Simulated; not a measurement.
# Molecular dynamics, with input and output: CH6AlClN2 (part 1 of 5)

System: CH6AlClN2.
Method: RKS PBE0-D4/def2-SVP.

It belongs to a series of runs on one base structure; here: dynamics from the highest image of the converged band. Figures and captions count atoms from 1; the log counts them from 0 in places.

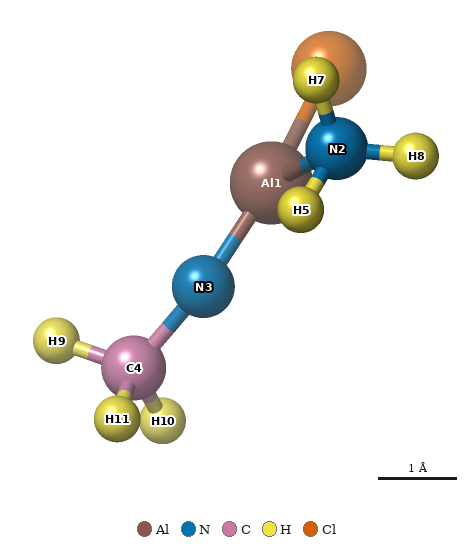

The starting structure (ball-and-stick view, seen at an oblique angle; atoms are numbered from 1 in the order of the input). Sticks mark near contacts. Bond lengths as drawn: Al–Cl 2.12 Å, Al–N 1.67 to 2.00 Å, C–H 1.11 Å, C–N 1.42 Å and H–N 1.02 to 1.03 Å.

Input
```yaml
crystal:
  periodic: [false, false, false]
  atoms:
    - { symbol: Al, position_ang: [0.002712, -0.039989, 1.115286] }
    - { symbol: "N", position_ang: [1.665785, -1.023797, 0.599084] }
    - { symbol: "N", position_ang: [-0.526121, 0.332565, -0.422271] }
    - { symbol: C, position_ang: [-1.50019, 0.946544, -1.246967] }
    - { symbol: H, position_ang: [1.498813, -0.888869, -0.40895] }
    - { symbol: Cl, position_ang: [-0.023591, -0.096091, 3.233075] }
    - { symbol: H, position_ang: [1.711955, -2.021456, 0.809614] }
    - { symbol: H, position_ang: [2.561949, -0.609392, 0.857814] }
    - { symbol: H, position_ang: [-2.514523, 0.504591, -1.153012] }
    - { symbol: H, position_ang: [-1.635173, 2.032591, -1.059325] }
    - { symbol: H, position_ang: [-1.241715, 0.863405, -2.324447] }
basis:
  gaussian: { orbitals: def2-SVP }
hamiltonian:
  xc: pbe0
  dispersion: d4
md:
  timestep: 0.5
  n_steps: 200
  ensemble: nve
  temperature: 100.0
  initial_velocities: maxwell_boltzmann
  seed: 9864
```

Run on 2 threads of Intel Xeon (Granite Rapids), 16 GiB of memory available, shared host.

Launched with:
```bash
dft run input.yaml --threads 2 --pin off --max-ram 3072MiB --backend cpu --events-out ev --progress --plain --runs-dir out
```

The program's output
```
Engine: dft, x86_64-unknown-linux-gnu
Functional definition: PBE0
  parameter a = 0.25
  parameter kappa = 0.804
  parameter beta = 0.06672455060314922
  exchange = (1 - a)*pbe_x(kappa = kappa, mu = beta*pi^2/3) + a*exact_x
  correlation = pbe_c(beta = beta)
1151 factors; integrals over basis functions are off by at most 3.7e-4 eV
mean field evaluation 1: about -23201.0909 eV, gradient 7.7e1 eV
mean field evaluation 2: about -23122.4765 eV, gradient 1.6e2 eV
mean field evaluation 4: about -23214.4863 eV, gradient 1.4e1 eV
mean field evaluation 8: about -23214.9014 eV, gradient 5.0e-1 eV
mean field evaluation 16: about -23214.9021 eV, gradient 7.1e-5 eV
mean field -23214.90206292 eV, -853.1319151867 hartree, gradient 7.1e-5 eV, S^2 0.000000; 0 other end points of the search recorded, 0 dependent functions left out
the calculation of the forces begins
reference -23214.90209111 eV, -853.1319162223 hartree; 28, 28 occupied and 80, 80 virtual orbitals, 1151 factors
md step     0: t =     0.00 fs  T =   100.0 K  F+E_penalty+E_count = -23215.08861087 eV  E_kin = 0.116334 eV  conserved = -23214.97227687 eV  (28 SCF iters)
these checks for a lower state are left out or cut short: starts, cluster_reference, orbital_swaps, neighbouring_geometries, increment
1151 factors; integrals over basis functions are off by at most 3.6e-4 eV
mean field -23214.89735592 eV, -853.1317422076 hartree, gradient 9.2e-6 eV, S^2 0.000000; 0 other end points of the search recorded, 0 dependent functions left out
the calculation of the forces begins
reference -23214.89738408 eV, -853.1317432424 hartree; 28, 28 occupied and 80, 80 virtual orbitals, 1151 factors
md step     1: t =     0.50 fs  T =    96.1 K  F+E_penalty+E_count = -23215.08397995 eV  E_kin = 0.111780 eV  conserved = -23214.97220030 eV  (27 SCF iters)
[... from here on the SCF iterations and repeated set-up lines of each step are left out, up to the last step ...]
md step     2: t =     1.00 fs  T =    85.5 K  F+E_penalty+E_count = -23215.07143334 eV  E_kin = 0.099496 eV  conserved = -23214.97193742 eV  (25 SCF iters)
md step     3: t =     1.50 fs  T =    71.8 K  F+E_penalty+E_count = -23215.05513878 eV  E_kin = 0.083550 eV  conserved = -23214.97158897 eV  (26 SCF iters)
md step     4: t =     2.00 fs  T =    59.5 K  F+E_penalty+E_count = -23215.04052502 eV  E_kin = 0.069211 eV  conserved = -23214.97131365 eV  (25 SCF iters)
md step     5: t =     2.50 fs  T =    52.1 K  F+E_penalty+E_count = -23215.03185345 eV  E_kin = 0.060612 eV  conserved = -23214.97124188 eV  (24 SCF iters)
md step     6: t =     3.00 fs  T =    50.6 K  F+E_penalty+E_count = -23215.03024764 eV  E_kin = 0.058854 eV  conserved = -23214.97139393 eV  (25 SCF iters)
md step     7: t =     3.50 fs  T =    53.0 K  F+E_penalty+E_count = -23215.03338322 eV  E_kin = 0.061713 eV  conserved = -23214.97166976 eV  (26 SCF iters)
md step     8: t =     4.00 fs  T =    55.9 K  F+E_penalty+E_count = -23215.03698880 eV  E_kin = 0.065071 eV  conserved = -23214.97191792 eV  (26 SCF iters)
md step     9: t =     4.50 fs  T =    56.0 K  F+E_penalty+E_count = -23215.03715271 eV  E_kin = 0.065129 eV  conserved = -23214.97202365 eV  (26 SCF iters)
md step    10: t =     5.00 fs  T =    51.7 K  F+E_penalty+E_count = -23215.03211699 eV  E_kin = 0.060161 eV  conserved = -23214.97195560 eV  (25 SCF iters)
md step    11: t =     5.50 fs  T =    43.9 K  F+E_penalty+E_count = -23215.02282177 eV  E_kin = 0.051064 eV  conserved = -23214.97175772 eV  (26 SCF iters)
md step    12: t =     6.00 fs  T =    35.0 K  F+E_penalty+E_count = -23215.01227107 eV  E_kin = 0.040758 eV  conserved = -23214.97151340 eV  (26 SCF iters)
md step    13: t =     6.50 fs  T =    28.3 K  F+E_penalty+E_count = -23215.00424922 eV  E_kin = 0.032941 eV  conserved = -23214.97130863 eV  (26 SCF iters)
md step    14: t =     7.00 fs  T =    26.4 K  F+E_penalty+E_count = -23215.00195704 eV  E_kin = 0.030748 eV  conserved = -23214.97120872 eV  (26 SCF iters)
md step    15: t =     7.50 fs  T =    30.7 K  F+E_penalty+E_count = -23215.00696063 eV  E_kin = 0.035714 eV  conserved = -23214.97124615 eV  (26 SCF iters)
md step    16: t =     8.00 fs  T =    40.6 K  F+E_penalty+E_count = -23215.01866597 eV  E_kin = 0.047250 eV  conserved = -23214.97141550 eV  (26 SCF iters)
md step    17: t =     8.50 fs  T =    53.9 K  F+E_penalty+E_count = -23215.03441195 eV  E_kin = 0.062740 eV  conserved = -23214.97167242 eV  (26 SCF iters)
md step    18: t =     9.00 fs  T =    67.3 K  F+E_penalty+E_count = -23215.05019344 eV  E_kin = 0.078255 eV  conserved = -23214.97193883 eV  (25 SCF iters)
md step    19: t =     9.50 fs  T =    77.2 K  F+E_penalty+E_count = -23215.06190857 eV  E_kin = 0.089788 eV  conserved = -23214.97212079 eV  (25 SCF iters)
md step    20: t =    10.00 fs  T =    81.4 K  F+E_penalty+E_count = -23215.06682509 eV  E_kin = 0.094682 eV  conserved = -23214.97214260 eV  (25 SCF iters)
md step    21: t =    10.50 fs  T =    79.7 K  F+E_penalty+E_count = -23215.06472054 eV  E_kin = 0.092731 eV  conserved = -23214.97198955 eV  (28 SCF iters)
md step    22: t =    11.00 fs  T =    74.2 K  F+E_penalty+E_count = -23215.05805687 eV  E_kin = 0.086325 eV  conserved = -23214.97173221 eV  (26 SCF iters)
md step    23: t =    11.50 fs  T =    68.2 K  F+E_penalty+E_count = -23215.05085856 eV  E_kin = 0.079357 eV  conserved = -23214.97150203 eV  (26 SCF iters)
md step    24: t =    12.00 fs  T =    64.7 K  F+E_penalty+E_count = -23215.04669700 eV  E_kin = 0.075279 eV  conserved = -23214.97141838 eV  (26 SCF iters)
md step    25: t =    12.50 fs  T =    64.8 K  F+E_penalty+E_count = -23215.04688148 eV  E_kin = 0.075367 eV  conserved = -23214.97151457 eV  (25 SCF iters)
md step    26: t =    13.00 fs  T =    67.2 K  F+E_penalty+E_count = -23215.04994632 eV  E_kin = 0.078224 eV  conserved = -23214.97172215 eV  (26 SCF iters)
md step    27: t =    13.50 fs  T =    69.4 K  F+E_penalty+E_count = -23215.05267181 eV  E_kin = 0.080750 eV  conserved = -23214.97192230 eV  (26 SCF iters)
md step    28: t =    14.00 fs  T =    68.7 K  F+E_penalty+E_count = -23215.05189183 eV  E_kin = 0.079874 eV  conserved = -23214.97201742 eV  (26 SCF iters)
md step    29: t =    14.50 fs  T =    63.6 K  F+E_penalty+E_count = -23215.04601656 eV  E_kin = 0.074043 eV  conserved = -23214.97197373 eV  (25 SCF iters)
md step    30: t =    15.00 fs  T =    54.8 K  F+E_penalty+E_count = -23215.03561107 eV  E_kin = 0.063793 eV  conserved = -23214.97181795 eV  (26 SCF iters)
md step    31: t =    15.50 fs  T =    44.2 K  F+E_penalty+E_count = -23215.02302058 eV  E_kin = 0.051408 eV  conserved = -23214.97161210 eV  (27 SCF iters)
md step    32: t =    16.00 fs  T =    34.4 K  F+E_penalty+E_count = -23215.01141961 eV  E_kin = 0.039995 eV  conserved = -23214.97142461 eV  (27 SCF iters)
md step    33: t =    16.50 fs  T =    27.9 K  F+E_penalty+E_count = -23215.00373032 eV  E_kin = 0.032420 eV  conserved = -23214.97131082 eV  (27 SCF iters)
md step    34: t =    17.00 fs  T =    26.2 K  F+E_penalty+E_count = -23215.00173333 eV  E_kin = 0.030431 eV  conserved = -23214.97130221 eV  (26 SCF iters)
md step    35: t =    17.50 fs  T =    29.4 K  F+E_penalty+E_count = -23215.00556054 eV  E_kin = 0.034160 eV  conserved = -23214.97140074 eV  (27 SCF iters)
md step    36: t =    18.00 fs  T =    36.2 K  F+E_penalty+E_count = -23215.01367053 eV  E_kin = 0.042094 eV  conserved = -23214.97157639 eV  (27 SCF iters)
md step    37: t =    18.50 fs  T =    44.3 K  F+E_penalty+E_count = -23215.02334097 eV  E_kin = 0.051571 eV  conserved = -23214.97176978 eV  (26 SCF iters)
md step    38: t =    19.00 fs  T =    51.3 K  F+E_penalty+E_count = -23215.03161214 eV  E_kin = 0.059705 eV  conserved = -23214.97190729 eV  (26 SCF iters)
md step    39: t =    19.50 fs  T =    55.4 K  F+E_penalty+E_count = -23215.03643347 eV  E_kin = 0.064505 eV  conserved = -23214.97192896 eV  (25 SCF iters)
md step    40: t =    20.00 fs  T =    56.5 K  F+E_penalty+E_count = -23215.03756585 eV  E_kin = 0.065743 eV  conserved = -23214.97182282 eV  (26 SCF iters)
md step    41: t =    20.50 fs  T =    55.9 K  F+E_penalty+E_count = -23215.03672557 eV  E_kin = 0.065083 eV  conserved = -23214.97164304 eV  (26 SCF iters)
md step    42: t =    21.00 fs  T =    56.1 K  F+E_penalty+E_count = -23215.03672347 eV  E_kin = 0.065234 eV  conserved = -23214.97148971 eV  (26 SCF iters)
md step    43: t =    21.50 fs  T =    58.9 K  F+E_penalty+E_count = -23215.03992981 eV  E_kin = 0.068477 eV  conserved = -23214.97145273 eV  (30 SCF iters)
md step    44: t =    22.00 fs  T =    64.8 K  F+E_penalty+E_count = -23215.04690350 eV  E_kin = 0.075345 eV  conserved = -23214.97155889 eV  (24 SCF iters)
md step    45: t =    22.50 fs  T =    72.4 K  F+E_penalty+E_count = -23215.05598473 eV  E_kin = 0.084227 eV  conserved = -23214.97175785 eV  (24 SCF iters)
md step    46: t =    23.00 fs  T =    79.2 K  F+E_penalty+E_count = -23215.06405512 eV  E_kin = 0.092099 eV  conserved = -23214.97195574 eV  (25 SCF iters)
md step    47: t =    23.50 fs  T =    82.4 K  F+E_penalty+E_count = -23215.06797674 eV  E_kin = 0.095910 eV  conserved = -23214.97206636 eV  (25 SCF iters)
md step    48: t =    24.00 fs  T =    80.7 K  F+E_penalty+E_count = -23215.06593629 eV  E_kin = 0.093888 eV  conserved = -23214.97204862 eV  (25 SCF iters)
md step    49: t =    24.50 fs  T =    74.1 K  F+E_penalty+E_count = -23215.05810982 eV  E_kin = 0.086194 eV  conserved = -23214.97191591 eV  (25 SCF iters)
md step    50: t =    25.00 fs  T =    64.3 K  F+E_penalty+E_count = -23215.04648601 eV  E_kin = 0.074765 eV  conserved = -23214.97172100 eV  (25 SCF iters)
md step    51: t =    25.50 fs  T =    53.8 K  F+E_penalty+E_count = -23215.03406177 eV  E_kin = 0.062531 eV  conserved = -23214.97153062 eV  (26 SCF iters)
md step    52: t =    26.00 fs  T =    45.0 K  F+E_penalty+E_count = -23215.02379906 eV  E_kin = 0.052397 eV  conserved = -23214.97140210 eV  (25 SCF iters)
md step    53: t =    26.50 fs  T =    39.8 K  F+E_penalty+E_count = -23215.01771430 eV  E_kin = 0.046346 eV  conserved = -23214.97136842 eV  (26 SCF iters)
md step    54: t =    27.00 fs  T =    38.6 K  F+E_penalty+E_count = -23215.01634807 eV  E_kin = 0.044916 eV  conserved = -23214.97143183 eV  (26 SCF iters)
md step    55: t =    27.50 fs  T =    40.5 K  F+E_penalty+E_count = -23215.01872679 eV  E_kin = 0.047163 eV  conserved = -23214.97156411 eV  (27 SCF iters)
md step    56: t =    28.00 fs  T =    43.9 K  F+E_penalty+E_count = -23215.02281177 eV  E_kin = 0.051098 eV  conserved = -23214.97171368 eV  (27 SCF iters)
md step    57: t =    28.50 fs  T =    46.8 K  F+E_penalty+E_count = -23215.02631640 eV  E_kin = 0.054496 eV  conserved = -23214.97182053 eV  (25 SCF iters)
md step    58: t =    29.00 fs  T =    48.0 K  F+E_penalty+E_count = -23215.02764184 eV  E_kin = 0.055803 eV  conserved = -23214.97183925 eV  (26 SCF iters)
md step    59: t =    29.50 fs  T =    47.1 K  F+E_penalty+E_count = -23215.02657010 eV  E_kin = 0.054808 eV  conserved = -23214.97176171 eV  (26 SCF iters)
md step    60: t =    30.00 fs  T =    45.3 K  F+E_penalty+E_count = -23215.02437248 eV  E_kin = 0.052748 eV  conserved = -23214.97162476 eV  (25 SCF iters)
md step    61: t =    30.50 fs  T =    44.5 K  F+E_penalty+E_count = -23215.02322788 eV  E_kin = 0.051734 eV  conserved = -23214.97149362 eV  (25 SCF iters)
md step    62: t =    31.00 fs  T =    46.2 K  F+E_penalty+E_count = -23215.02520930 eV  E_kin = 0.053779 eV  conserved = -23214.97142987 eV  (26 SCF iters)
md step    63: t =    31.50 fs  T =    51.5 K  F+E_penalty+E_count = -23215.03132495 eV  E_kin = 0.059860 eV  conserved = -23214.97146485 eV  (26 SCF iters)
md step    64: t =    32.00 fs  T =    59.7 K  F+E_penalty+E_count = -23215.04102159 eV  E_kin = 0.069430 eV  conserved = -23214.97159140 eV  (25 SCF iters)
md step    65: t =    32.50 fs  T =    69.2 K  F+E_penalty+E_count = -23215.05229515 eV  E_kin = 0.080527 eV  conserved = -23214.97176855 eV  (25 SCF iters)
md step    66: t =    33.00 fs  T =    77.7 K  F+E_penalty+E_count = -23215.06233763 eV  E_kin = 0.090403 eV  conserved = -23214.97193505 eV  (26 SCF iters)
md step    67: t =    33.50 fs  T =    82.9 K  F+E_penalty+E_count = -23215.06850118 eV  E_kin = 0.096471 eV  conserved = -23214.97203024 eV  (28 SCF iters)
md step    68: t =    34.00 fs  T =    83.6 K  F+E_penalty+E_count = -23215.06923760 eV  E_kin = 0.097217 eV  conserved = -23214.97202082 eV  (25 SCF iters)
md step    69: t =    34.50 fs  T =    79.7 K  F+E_penalty+E_count = -23215.06462476 eV  E_kin = 0.092711 eV  conserved = -23214.97191387 eV  (26 SCF iters)
md step    70: t =    35.00 fs  T =    72.6 K  F+E_penalty+E_count = -23215.05626479 eV  E_kin = 0.084512 eV  conserved = -23214.97175265 eV  (26 SCF iters)
md step    71: t =    35.50 fs  T =    64.5 K  F+E_penalty+E_count = -23215.04662156 eV  E_kin = 0.075025 eV  conserved = -23214.97159651 eV  (26 SCF iters)
md step    72: t =    36.00 fs  T =    57.3 K  F+E_penalty+E_count = -23215.03810310 eV  E_kin = 0.066606 eV  conserved = -23214.97149677 eV  (25 SCF iters)
md step    73: t =    36.50 fs  T =    52.2 K  F+E_penalty+E_count = -23215.03226029 eV  E_kin = 0.060781 eV  conserved = -23214.97147926 eV  (26 SCF iters)
md step    74: t =    37.00 fs  T =    49.7 K  F+E_penalty+E_count = -23215.02938342 eV  E_kin = 0.057847 eV  conserved = -23214.97153649 eV  (27 SCF iters)
md step    75: t =    37.50 fs  T =    49.0 K  F+E_penalty+E_count = -23215.02861142 eV  E_kin = 0.056978 eV  conserved = -23214.97163364 eV  (27 SCF iters)
md step    76: t =    38.00 fs  T =    48.8 K  F+E_penalty+E_count = -23215.02846972 eV  E_kin = 0.056746 eV  conserved = -23214.97172405 eV  (27 SCF iters)
md step    77: t =    38.50 fs  T =    48.0 K  F+E_penalty+E_count = -23215.02758963 eV  E_kin = 0.055820 eV  conserved = -23214.97177007 eV  (25 SCF iters)
md step    78: t =    39.00 fs  T =    46.0 K  F+E_penalty+E_count = -23215.02528817 eV  E_kin = 0.053529 eV  conserved = -23214.97175940 eV  (26 SCF iters)
md step    79: t =    39.50 fs  T =    43.0 K  F+E_penalty+E_count = -23215.02177065 eV  E_kin = 0.050067 eV  conserved = -23214.97170390 eV  (25 SCF iters)
md step    80: t =    40.00 fs  T =    39.8 K  F+E_penalty+E_count = -23215.01795821 eV  E_kin = 0.046333 eV  conserved = -23214.97162565 eV  (27 SCF iters)
md step    81: t =    40.50 fs  T =    37.5 K  F+E_penalty+E_count = -23215.01514500 eV  E_kin = 0.043601 eV  conserved = -23214.97154351 eV  (26 SCF iters)
md step    82: t =    41.00 fs  T =    37.1 K  F+E_penalty+E_count = -23215.01467807 eV  E_kin = 0.043203 eV  conserved = -23214.97147509 eV  (27 SCF iters)
md step    83: t =    41.50 fs  T =    39.7 K  F+E_penalty+E_count = -23215.01764697 eV  E_kin = 0.046201 eV  conserved = -23214.97144579 eV  (26 SCF iters)
md step    84: t =    42.00 fs  T =    45.6 K  F+E_penalty+E_count = -23215.02447960 eV  E_kin = 0.052997 eV  conserved = -23214.97148289 eV  (26 SCF iters)
md step    85: t =    42.50 fs  T =    54.1 K  F+E_penalty+E_count = -23215.03454571 eV  E_kin = 0.062954 eV  conserved = -23214.97159172 eV  (26 SCF iters)
md step    86: t =    43.00 fs  T =    63.9 K  F+E_penalty+E_count = -23215.04610429 eV  E_kin = 0.074365 eV  conserved = -23214.97173946 eV  (26 SCF iters)
md step    87: t =    43.50 fs  T =    73.0 K  F+E_penalty+E_count = -23215.05681298 eV  E_kin = 0.084944 eV  conserved = -23214.97186904 eV  (26 SCF iters)
md step    88: t =    44.00 fs  T =    79.7 K  F+E_penalty+E_count = -23215.06459440 eV  E_kin = 0.092662 eV  conserved = -23214.97193277 eV  (26 SCF iters)
md step    89: t =    44.50 fs  T =    82.9 K  F+E_penalty+E_count = -23215.06836715 eV  E_kin = 0.096449 eV  conserved = -23214.97191773 eV  (29 SCF iters)
md step    90: t =    45.00 fs  T =    82.9 K  F+E_penalty+E_count = -23215.06826527 eV  E_kin = 0.096419 eV  conserved = -23214.97184590 eV  (25 SCF iters)
md step    91: t =    45.50 fs  T =    80.4 K  F+E_penalty+E_count = -23215.06532848 eV  E_kin = 0.093574 eV  conserved = -23214.97175492 eV  (25 SCF iters)
md step    92: t =    46.00 fs  T =    76.7 K  F+E_penalty+E_count = -23215.06093032 eV  E_kin = 0.089251 eV  conserved = -23214.97167889 eV  (25 SCF iters)
md step    93: t =    46.50 fs  T =    72.7 K  F+E_penalty+E_count = -23215.05625378 eV  E_kin = 0.084619 eV  conserved = -23214.97163491 eV  (25 SCF iters)
md step    94: t =    47.00 fs  T =    69.1 K  F+E_penalty+E_count = -23215.05201216 eV  E_kin = 0.080389 eV  conserved = -23214.97162306 eV  (27 SCF iters)
md step    95: t =    47.50 fs  T =    66.0 K  F+E_penalty+E_count = -23215.04842751 eV  E_kin = 0.076793 eV  conserved = -23214.97163478 eV  (26 SCF iters)
md step    96: t =    48.00 fs  T =    63.3 K  F+E_penalty+E_count = -23215.04534668 eV  E_kin = 0.073684 eV  conserved = -23214.97166303 eV  (25 SCF iters)
md step    97: t =    48.50 fs  T =    60.7 K  F+E_penalty+E_count = -23215.04234949 eV  E_kin = 0.070645 eV  conserved = -23214.97170487 eV  (26 SCF iters)
md step    98: t =    49.00 fs  T =    57.6 K  F+E_penalty+E_count = -23215.03881183 eV  E_kin = 0.067058 eV  conserved = -23214.97175336 eV  (26 SCF iters)
md step    99: t =    49.50 fs  T =    53.5 K  F+E_penalty+E_count = -23215.03404165 eV  E_kin = 0.062256 eV  conserved = -23214.97178587 eV  (26 SCF iters)
md step   100: t =    50.00 fs  T =    48.0 K  F+E_penalty+E_count = -23215.02763862 eV  E_kin = 0.055872 eV  conserved = -23214.97176693 eV  (25 SCF iters)
md step   101: t =    50.50 fs  T =    41.6 K  F+E_penalty+E_count = -23215.02001630 eV  E_kin = 0.048343 eV  conserved = -23214.97167316 eV  (25 SCF iters)
md step   102: t =    51.00 fs  T =    35.4 K  F+E_penalty+E_count = -23215.01271390 eV  E_kin = 0.041190 eV  conserved = -23214.97152427 eV  (26 SCF iters)
md step   103: t =    51.50 fs  T =    31.5 K  F+E_penalty+E_count = -23215.00805977 eV  E_kin = 0.036672 eV  conserved = -23214.97138758 eV  (27 SCF iters)
md step   104: t =    52.00 fs  T =    31.6 K  F+E_penalty+E_count = -23215.00814498 eV  E_kin = 0.036804 eV  conserved = -23214.97134056 eV  (26 SCF iters)
md step   105: t =    52.50 fs  T =    36.3 K  F+E_penalty+E_count = -23215.01366809 eV  E_kin = 0.042252 eV  conserved = -23214.97141602 eV  (27 SCF iters)
md step   106: t =    53.00 fs  T =    44.6 K  F+E_penalty+E_count = -23215.02344742 eV  E_kin = 0.051869 eV  conserved = -23214.97157812 eV  (26 SCF iters)
md step   107: t =    53.50 fs  T =    54.3 K  F+E_penalty+E_count = -23215.03495143 eV  E_kin = 0.063202 eV  conserved = -23214.97174980 eV  (25 SCF iters)
md step   108: t =    54.00 fs  T =    63.3 K  F+E_penalty+E_count = -23215.04545762 eV  E_kin = 0.073594 eV  conserved = -23214.97186375 eV  (26 SCF iters)
md step   109: t =    54.50 fs  T =    69.8 K  F+E_penalty+E_count = -23215.05309440 eV  E_kin = 0.081200 eV  conserved = -23214.97189445 eV  (25 SCF iters)
md step   110: t =    55.00 fs  T =    73.4 K  F+E_penalty+E_count = -23215.05727467 eV  E_kin = 0.085419 eV  conserved = -23214.97185562 eV  (25 SCF iters)
md step   111: t =    55.50 fs  T =    74.6 K  F+E_penalty+E_count = -23215.05852643 eV  E_kin = 0.086748 eV  conserved = -23214.97177877 eV  (26 SCF iters)
```

The PBE0-D4/def2-SVP dynamics run behind this (11 atoms in its input) needed 5.5 min of wall time on 2 threads of Intel Xeon 6975P-C (Granite Rapids). The machine was shared with other jobs. The program was a development build.
